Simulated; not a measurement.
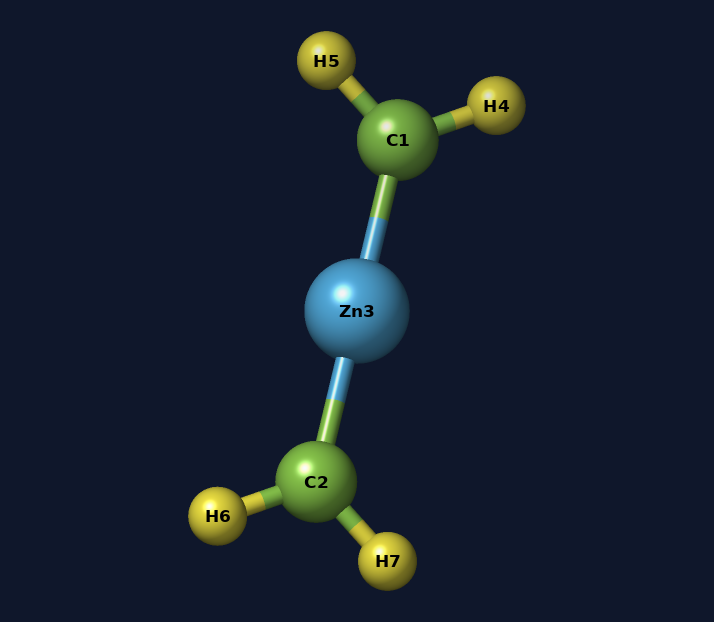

Atoms carry their numbers in the input. The geometry was computed by an optimisation with PBE0-D4/def2-TZVP. No frequency run is at hand to confirm it as a minimum.

List the bonds and their lengths.

| bond | length (Å) |
| --- | --- |
| C1–Zn3 | 1.839 |
| C1–H4 | 1.089 |
| C1–H5 | 1.089 |
| C2–Zn3 | 1.839 |
| C2–H6 | 1.089 |
| C2–H7 | 1.089 |

Timing: the PBE0-D4/def2-TZVP run behind this (7 atoms in its input) took 5.5 s of wall time on 2 threads of AMD EPYC 9R45. The host was shared, and the program was a development build.
